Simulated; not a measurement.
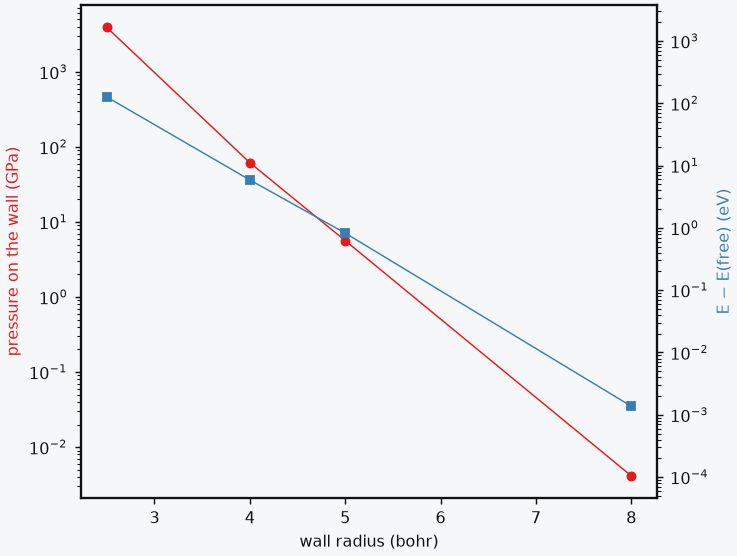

At²⁺ (Z = 85, 83 electrons); electrons: [Xe] 4f14 5d10 6s2 6p3 (high spin). It is put inside a hard spherical wall of varying radius. Computed with the in-house radial solver: scalar-relativistic Kohn-Sham, PBE, spin-polarised, spherical densities, point nucleus. The plot shows the pressure on the wall (left axis) and the energy above the free species (right axis).

**Read the pressure and the energy cost of confinement.**

The pressure grows from 0.0041 GPa at 8 bohr through 5.6 GPa at 5 bohr to 3900 GPa at 2.5 bohr, and the energy above the free species from 0.00137 eV through 0.826 eV to 126.2 eV. The pressure is −dE/dV with V = 4πR³/3.

Timing: 7 timed runs behind this took 0.26 to 0.31 s of wall time each (median 0.28 s), on one thread (processor not recorded).
